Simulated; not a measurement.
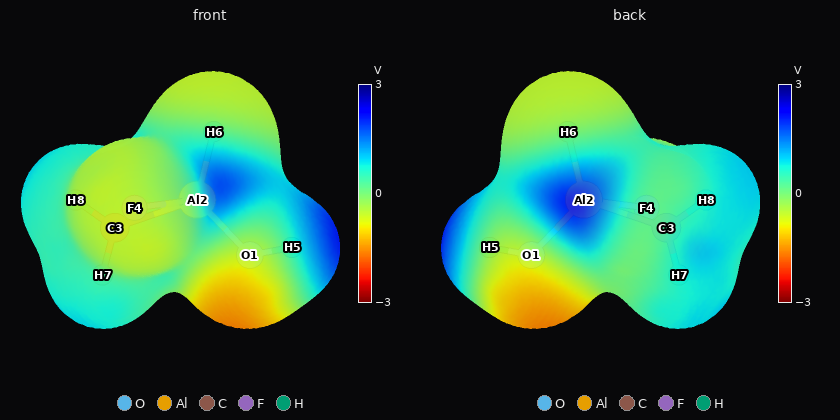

*CH4AlFO. The electrostatic potential painted on the density surface at 0.002 e/bohr³, seen from the front and from behind; red is negative and blue positive.*

Method: RKS BLYP-D4/def2-SVP.

Input file:

```
crystal:
  periodic: [false, false, false]
  atoms:
    - { symbol: O, position_ang: [-1.6268, 0.9738, -0.9332] }
    - { symbol: Al, position_ang: [-0.4085, 0.6733, 0.3322] }
    - { symbol: C, position_ang: [0.6224, -1.0057, 0.2404] }
    - { symbol: F, position_ang: [1.4267, -1.0454, -0.9409] }
    - { symbol: H, position_ang: [-1.1831, 1.4941, -1.6749] }
    - { symbol: H, position_ang: [-0.1441, 1.7459, 1.5026] }
    - { symbol: H, position_ang: [-0.0025, -1.8758, 0.3222] }
    - { symbol: H, position_ang: [1.408, -1.0173, 1.0959] }
basis:
  gaussian: { orbitals: def2-SVP }
hamiltonian:
  xc: blyp
  dispersion: d4
relax:
  f_tol: 0.015
  max_steps: 40
output:
  orbitals: {}
```

Command:

```sh
dft run input.yaml --threads 1 --pin off --max-ram 2048MiB --backend cpu --events-out ev --progress --plain --runs-dir out
```

The fields are those of the relaxed geometry.

Q: Which sites attract a positive test charge, and which a negative one?

A: A positive charge is drawn to the negative regions and a negative charge to the positive ones. The most negative region (about −1.6 V) lies over O1, the most positive (about +2.0 V) over Al2 and H5. O1 is a likely acceptor of a hydrogen bond.

Cost: the BLYP-D4/def2-SVP relaxation behind this (8 atoms in its input) needed 71 s of wall time on one thread of Arm Neoverse V2, with a peak memory of 0.14 GiB. The host was shared with other jobs. The program was a development build.
